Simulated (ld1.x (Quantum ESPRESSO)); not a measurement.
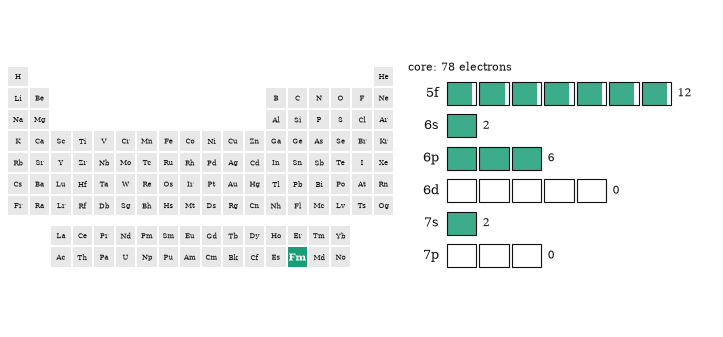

Left, the place of fermium in the periodic table; right, the valence shells of the reference configuration: a box for each of the 2l + 1 orbitals, shaded by the share of the shell that is filled, with the electron count at the right.

## Fm: pseudopotential generation (part 1 of 2)

- system: fermium (Fm, Z = 100), core [Xe] 4f14 5d10, reference valence 5f12 6s2 6p6 6d0 7s2 7p0, valence charge 22.
- method: PAW potential, PBE, non-relativistic, made with ld1.x (Quantum ESPRESSO) 7.5

## Input
```
 &input
   title='Fm', zed=100., rel=0, dft='PBE', iswitch=3,
   config='[Rn] 5f12 6d0 7s2 7p0',
   nld=4, rlderiv=3.95, eminld=-5.0, emaxld=5.0, deld=0.02
 /
 &inputp
   pseudotype=3, lpaw=.true., tm=.true., lloc=-1, rcloc=2.10,
   nlcc=.true., new_core_ps=.true., rcore=0.60,
   which_augfun='PSQ', rmatch_augfun_nc=.true.,
   file_pseudopw='Fm.UPF', file_wfcaegen='ae.wfc', file_wfcncgen='nc.wfc', file_beta='beta', file_chi='chi', file_wfcusgen='us.wfc'
 /
8
6S  1  0   2.00   0.00  2.10  2.70  0.0
7S  2  0   2.00   0.00  2.10  2.70  0.0
6P  2  1   6.00   0.00  2.80  3.55  0.0
7P  3  1   0.00   0.00  2.80  3.55  0.0
6D  3  2   0.00   0.00  3.10  3.65  0.0
6D  3  2   0.00   2.40  3.10  3.65  0.0
5F  4  3  12.00   0.00  0.80  0.90  0.0
5F  4  3   0.00   3.00  0.80  0.90  0.0
 &test
   configts(1)='5f12 6s2 6p6 6d0 7s2 7p0'
 /
```

## Input of the test run
```
 &input
   title='Fm', zed=100., rel=0, dft='PBE', iswitch=2,
   config='[Rn] 5f12 6d0 7s2 7p0'
 /
 &test
   file_pseudo='Fm.UPF', nconf=8,
   configts(1)='5f12 6s2 6p6 6d0 7s2 7p0',
   configts(2)='5f12 6s2 6p6 6d0 7s1 7p0',
   configts(3)='5f12 6s2 6p6 6d0 7s0 7p0',
   configts(4)='5f11 6s2 6p6 6d0 7s0 7p0',
   configts(5)='5f12 6s2 6p6 6d0 7s0 7p2',
   configts(6)='5f11 6s2 6p6 6d1 7s1 7p0',
   configts(7)='5f12 6s2 6p5 6d0 7s2 7p0',
   configts(8)='5f12 6s1 6p6 6d0 7s2 7p0'
 /
```

Command:
```bash
ld1.x < Fm.in > Fm.out
```

## Log
```
     Program LD1 v.7.5
     --------------------------- All-electron run ----------------------------

     Fm

     atomic number is100.00
     dft =PBE   lsd =0 sic =0 latt =0  beta=0.20 tr2=1.0E-14
     Exchange-correlation= PBE
                           (   1   4   3   4   0   0   0)
     mesh =1297 r(mesh) =  98.97129 a.u. xmin = -7.00 dx = 0.01250
     1 Ry =  13.60569312 eV

     n l     nl                  e(Ry)          e(Ha)          e(eV)
     1 0     1S 1( 2.00)     -8779.4300     -4389.7150   -119450.2301
     2 0     2S 1( 2.00)     -1548.2793      -774.1397    -21065.4131
     2 1     2P 1( 6.00)     -1502.2646      -751.1323    -20439.3509
     3 0     3S 1( 2.00)      -400.4621      -200.2311     -5448.5651
     3 1     3P 1( 6.00)      -377.5260      -188.7630     -5136.5032
     4 0     4S 1( 2.00)      -104.9773       -52.4886     -1428.2888
     4 1     4P 1( 6.00)       -94.0663       -47.0332     -1279.8372
     3 2     3D 1(10.00)      -334.6675      -167.3338     -4553.3834
     5 0     5S 1( 2.00)       -22.6986       -11.3493      -308.8305
     5 1     5P 1( 6.00)       -18.2474        -9.1237      -248.2688
     4 2     4D 1(10.00)       -73.6348       -36.8174     -1001.8530
     6 0     6S 1( 2.00)        -2.8817        -1.4408       -39.2071
     5 2     5D 1(10.00)       -10.3406        -5.1703      -140.6910
     4 3     4F 1(14.00)       -45.0637       -22.5318      -613.1223
     6 1     6P 1( 6.00)        -1.6918        -0.8459       -23.0178
     5 3     5F 1(12.00)        -1.0298        -0.5149       -14.0113
     6 2     6D 1( 0.00)        -0.1653        -0.0826        -2.2484
     7 0     7S 1( 2.00)        -0.2457        -0.1229        -3.3433
     7 1     7P 1( 0.00)        -0.0988        -0.0494        -1.3438

     final scf error:  3.4E-15 reached in  46 iterations

     Etot =  -62575.370666 Ry,  -31287.685333 Ha, -851381.290341 eV

     Ekin =   62563.711065 Ry,   31281.855532 Ha,  851222.653380 eV
     Encl = -148517.120922 Ry,  -74258.560461 Ha,-2020678.370772 eV
     Eh   =   24377.851011 Ry,   12188.925505 Ha,  331677.559851 eV
     Exc  =    -999.811820 Ry,    -499.905910 Ha,  -13603.132800 eV

     normalization and overlap integrals

     s(1S/1S) =  1.000000  <r> =   0.0151  <r2> =    0.0003  r(max) =   0.0100
     s(2S/2S) =  1.000000  <r> =   0.0631  <r2> =    0.0047  r(max) =   0.0541
     s(2P/2P) =  1.000000  <r> =   0.0531  <r2> =    0.0034  r(max) =   0.0421
     s(3S/3S) =  1.000000  <r> =   0.1560  <r2> =    0.0277  r(max) =   0.1451
     s(3P/3P) =  1.000000  <r> =   0.1476  <r2> =    0.0251  r(max) =   0.1363
     s(4S/4S) =  1.000000  <r> =   0.3278  <r2> =    0.1208  r(max) =   0.3150
     s(4P/4P) =  1.000000  <r> =   0.3259  <r2> =    0.1201  r(max) =   0.3111
     s(3D/3D) =  1.000000  <r> =   0.1274  <r2> =    0.0189  r(max) =   0.1062
     s(5S/5S) =  1.000000  <r> =   0.6621  <r2> =    0.4893  r(max) =   0.6343
     s(5P/5P) =  1.000000  <r> =   0.6853  <r2> =    0.5266  r(max) =   0.6504
     s(4D/4D) =  1.000000  <r> =   0.3191  <r2> =    0.1167  r(max) =   0.2959
     s(6S/6S) =  1.000000  <r> =   1.5225  <r2> =    2.5938  r(max) =   1.3598
     s(5D/5D) =  1.000000  <r> =   0.7474  <r2> =    0.6336  r(max) =   0.6837
     s(4F/4F) =  1.000000  <r> =   0.3004  <r2> =    0.1044  r(max) =   0.2484
     s(6P/6P) =  1.000000  <r> =   1.7300  <r2> =    3.3824  r(max) =   1.5028
     s(5F/5F) =  1.000000  <r> =   1.0242  <r2> =    1.2743  r(max) =   0.7944
     s(6D/6D) =  1.000000  <r> =   3.1968  <r2> =   12.6751  r(max) =   2.1594
     s(7S/7S) =  1.000000  <r> =   4.6230  <r2> =   24.1727  r(max) =   3.9842
     s(7P/7P) =  1.000000  <r> =   6.0994  <r2> =   42.5250  r(max) =   5.0522

     ------------------------ End of All-electron run ------------------------

     --------------------- Generating PAW atomic setup --------------------

      Generating local potential from pseudized AE potential:
      Matching radius rcloc =   2.1000

      Local pseudo, rcloc= 2.106 Estimated cut-off energy=     5.68 Ry

      Computing core charge for nlcc:

       r > 0.60 : true rho core
      Core charge pseudized with two Bessel functions
      Integrated core pseudo-charge :  27.22
      Wfc-us  6S rcutus= 2.704  Estimated cut-off energy=     7.78 Ry
      Wfc-us  7S rcutus= 2.704  Estimated cut-off energy=    15.74 Ry
      Wfc-us  6P rcutus= 3.560  Estimated cut-off energy=     7.06 Ry
      Wfc-us  7P rcutus= 3.560  Estimated cut-off energy=    13.18 Ry
      Wfc-us  6D rcutus= 3.650  Estimated cut-off energy=     8.63 Ry
      Wfc-us  6D rcutus= 3.650  Estimated cut-off energy=     9.63 Ry
      Wfc-us  5F rcutus= 0.900  Estimated cut-off energy=   190.38 Ry
      Wfc-us  5F rcutus= 0.900  Estimated cut-off energy=   201.27 Ry

     Required augmentation: PSQ   radius:    3.650000

     Q pseudized with Bessel functions
     Expected ecutrho=     891.7132 due to l1=  3   l2=  3

     Estimated PAW energy =-1276.824020 Ryd

     The PAW screened D coefficients
     4.39765     3.42629     0.00000     0.00000     0.00000     0.00000
     0.00000     0.00000
     3.42629     2.05365     0.00000     0.00000     0.00000     0.00000
     0.00000     0.00000
     0.00000     0.00000    -0.98520     0.89340     0.00000     0.00000
     0.00000     0.00000
     0.00000     0.00000     0.89340     1.25941     0.00000     0.00000
     0.00000     0.00000
     0.00000     0.00000     0.00000     0.00000    -0.03597     0.05238
     0.00000     0.00000
     0.00000     0.00000     0.00000     0.00000     0.05238     0.33056
     0.00000     0.00000
     0.00000     0.00000     0.00000     0.00000     0.00000     0.00000
   -13.40108    -9.43826
     0.00000     0.00000     0.00000     0.00000     0.00000     0.00000
    -9.43826    -7.10525

     The PAW descreened D coefficients (US)
     1.13719     0.08698     0.00000     0.00000     0.00000     0.00000
     0.00000     0.00000
     0.08698    -0.61584     0.00000     0.00000     0.00000     0.00000
     0.00000     0.00000
     0.00000     0.00000     3.89028     0.47946     0.00000     0.00000
     0.00000     0.00000
     0.00000     0.00000     0.47946    -3.78073     0.00000     0.00000
     0.00000     0.00000
     0.00000     0.00000     0.00000     0.00000     0.83414     1.46803
     0.00000     0.00000
     0.00000     0.00000     0.00000     0.00000     1.46803     2.31578
     0.00000     0.00000
     0.00000     0.00000     0.00000     0.00000     0.00000     0.00000
   -12.48526    -8.79210
     0.00000     0.00000     0.00000     0.00000     0.00000     0.00000
    -8.79210    -6.53157

     ------------------- End of pseudopotential generation -------------------

     --------------------------- All-electron run ----------------------------

     Fm

     atomic number is100.00
     dft = SLA  PW   PBX  PBC   lsd =0 sic =0 latt =0  beta=0.20 tr2=1.0E-14
     Exchange-correlation=  SLA  PW   PBX  PBC
                           (   1   4   3   4   0   0   0)
     mesh =1297 r(mesh) =  98.97129 a.u. xmin = -7.00 dx = 0.01250
     1 Ry =  13.60569312 eV

     n l     nl                  e(Ry)          e(Ha)          e(eV)
     1 0     1S 1( 2.00)     -8779.4300     -4389.7150   -119450.2301
     2 0     2S 1( 2.00)     -1548.2793      -774.1397    -21065.4131
     2 1     2P 1( 6.00)     -1502.2646      -751.1323    -20439.3509
     3 0     3S 1( 2.00)      -400.4621      -200.2311     -5448.5651
     3 1     3P 1( 6.00)      -377.5260      -188.7630     -5136.5032
     4 0     4S 1( 2.00)      -104.9773       -52.4886     -1428.2888
     4 1     4P 1( 6.00)       -94.0663       -47.0332     -1279.8372
     3 2     3D 1(10.00)      -334.6675      -167.3338     -4553.3834
     5 0     5S 1( 2.00)       -22.6986       -11.3493      -308.8305
     5 1     5P 1( 6.00)       -18.2474        -9.1237      -248.2688
     4 2     4D 1(10.00)       -73.6348       -36.8174     -1001.8530
     6 0     6S 1( 2.00)        -2.8817        -1.4408       -39.2071
     5 2     5D 1(10.00)       -10.3406        -5.1703      -140.6910
     4 3     4F 1(14.00)       -45.0637       -22.5318      -613.1223
     6 1     6P 1( 6.00)        -1.6918        -0.8459       -23.0178
     5 3     5F 1(12.00)        -1.0298        -0.5149       -14.0113
     6 2     6D 1( 0.00)        -0.1653        -0.0826        -2.2484
     7 0     7S 1( 2.00)        -0.2457        -0.1229        -3.3433
     7 1     7P 1( 0.00)        -0.0988        -0.0494        -1.3438

     final scf error:  3.4E-15 reached in  46 iterations

     Etot =  -62575.370666 Ry,  -31287.685333 Ha, -851381.290341 eV

     Ekin =   62563.711065 Ry,   31281.855532 Ha,  851222.653380 eV
     Encl = -148517.120922 Ry,  -74258.560461 Ha,-2020678.370772 eV
     Eh   =   24377.851011 Ry,   12188.925505 Ha,  331677.559851 eV
     Exc  =    -999.811820 Ry,    -499.905910 Ha,  -13603.132800 eV

     normalization and overlap integrals

     s(1S/1S) =  1.000000  <r> =   0.0151  <r2> =    0.0003  r(max) =   0.0100
     s(2S/2S) =  1.000000  <r> =   0.0631  <r2> =    0.0047  r(max) =   0.0541
     s(2P/2P) =  1.000000  <r> =   0.0531  <r2> =    0.0034  r(max) =   0.0421
     s(3S/3S) =  1.000000  <r> =   0.1560  <r2> =    0.0277  r(max) =   0.1451
     s(3P/3P) =  1.000000  <r> =   0.1476  <r2> =    0.0251  r(max) =   0.1363
     s(4S/4S) =  1.000000  <r> =   0.3278  <r2> =    0.1208  r(max) =   0.3150
     s(4P/4P) =  1.000000  <r> =   0.3259  <r2> =    0.1201  r(max) =   0.3111
     s(3D/3D) =  1.000000  <r> =   0.1274  <r2> =    0.0189  r(max) =   0.1062
     s(5S/5S) =  1.000000  <r> =   0.6621  <r2> =    0.4893  r(max) =   0.6343
     s(5P/5P) =  1.000000  <r> =   0.6853  <r2> =    0.5266  r(max) =   0.6504
     s(4D/4D) =  1.000000  <r> =   0.3191  <r2> =    0.1167  r(max) =   0.2959
     s(6S/6S) =  1.000000  <r> =   1.5225  <r2> =    2.5938  r(max) =   1.3598
     s(5D/5D) =  1.000000  <r> =   0.7474  <r2> =    0.6336  r(max) =   0.6837
     s(4F/4F) =  1.000000  <r> =   0.3004  <r2> =    0.1044  r(max) =   0.2484
     s(6P/6P) =  1.000000  <r> =   1.7300  <r2> =    3.3824  r(max) =   1.5028
     s(5F/5F) =  1.000000  <r> =   1.0242  <r2> =    1.2743  r(max) =   0.7944
     s(6D/6D) =  1.000000  <r> =   3.1968  <r2> =   12.6751  r(max) =   2.1594
     s(7S/7S) =  1.000000  <r> =   4.6230  <r2> =   24.1727  r(max) =   3.9842
     s(7P/7P) =  1.000000  <r> =   6.0994  <r2> =   42.5250  r(max) =   5.0522

     ------------------------ End of All-electron run ------------------------

     Computing logarithmic derivative in   3.95943
     Computing logarithmic derivative in   3.95943
     Computing the partial wave expansion
     R is outside the sphere for l=    0 j= 0.00
     R is outside the sphere for l=    0 j= 0.00
     R is outside the sphere for l=    1 j= 0.00
     R is outside the sphere for l=    1 j= 0.00
     R is outside the sphere for l=    2 j= 0.00
     R is outside the sphere for l=    2 j= 0.00
     R is outside the sphere for l=    3 j= 0.00
     R is outside the sphere for l=    3 j= 0.00

     ---------------------- Testing the pseudopotential ----------------------

     Fm

     atomic number is100.00   valence charge is 22.00
     dft = SLA  PW   PBX  PBC   lsd =0 sic =0 latt =0  beta=0.20 tr2=1.0E-14
     mesh =1297 r(mesh) =  98.97129 xmin = -7.00 dx = 0.01250

     n l     nl             e AE (Ry)        e PS (Ry)    De AE-PS (Ry)
     4 3     5F   1(12.00)       -1.02981       -1.02981        0.00000
     1 0     6S   1( 2.00)       -2.88167       -2.88167        0.00000
     2 1     6P   1( 6.00)       -1.69178       -1.69178        0.00000
     3 2     6D   1( 0.00)       -0.16525       -0.16525        0.00000
     2 0     7S   1( 2.00)       -0.24573       -0.24573        0.00000
     3 1     7P   1( 0.00)       -0.09877       -0.09877       -0.00000

     eps = 4.7E-16  iter =  3

     Etot =  -62575.370666 Ry,  -31287.685333 Ha, -851381.290341 eV
     Etotps = -1276.824021 Ry,    -638.412010 Ha,  -17372.075795 eV

     Ekin =     660.423796 Ry,     330.211898 Ha,    8985.523495 eV
     Encl =   -1241.964609 Ry,    -620.982305 Ha,  -16897.789346 eV
     Ehrt =     304.528613 Ry,     152.264306 Ha,    4143.322850 eV
     Ecxc =    -999.811819 Ry,    -499.905910 Ha,  -13603.132795 eV
     (Ecc =     -87.708833 Ry,     -43.854417 Ha,   -1193.339472 eV)

     ---------------------- End of pseudopotential test ----------------------
```

## Output of the test run (extracts)
```
     ---------------------- Testing the pseudopotential ----------------------

     Fm

     atomic number is100.00   valence charge is 22.00
     dft =SLA  PW   PBX  PBC   lsd =0 sic =0 latt =0  beta=0.20 tr2=1.0E-14
     mesh =1297 r(mesh) =  98.97129 xmin = -7.00 dx = 0.01250

     n l     nl             e AE (Ry)        e PS (Ry)    De AE-PS (Ry)
     4 3     5F   1(12.00)       -1.02981       -1.02981        0.00000
     1 0     6S   1( 2.00)       -2.88167       -2.88167        0.00000
     2 1     6P   1( 6.00)       -1.69178       -1.69178        0.00000
     3 2     6D   1( 0.00)       -0.16525       -0.16525       -0.00000
     2 0     7S   1( 2.00)       -0.24573       -0.24573       -0.00000
     3 1     7P   1( 0.00)       -0.09877       -0.09877       -0.00000

     eps = 4.8E-16  iter =  3

     Etot =  -62575.370670 Ry,  -31287.685335 Ha, -851381.290398 eV
     Etotps = -1276.824021 Ry,    -638.412010 Ha,  -17372.075795 eV

     Ekin =     660.423796 Ry,     330.211898 Ha,    8985.523495 eV
     Encl =   -1241.964609 Ry,    -620.982305 Ha,  -16897.789345 eV
     Ehrt =     304.528613 Ry,     152.264306 Ha,    4143.322850 eV
     Ecxc =    -999.811819 Ry,    -499.905910 Ha,  -13603.132795 eV
     (Ecc =     -87.708833 Ry,     -43.854417 Ha,   -1193.339472 eV)

     ---------------------- End of pseudopotential test ----------------------
```

(Continued in part 2.) Outcome of the run: generated, but the overlap operator is not positive, so unusable.

Run time: the run behind this took 1.6 s of wall time on one thread (processor not recorded).
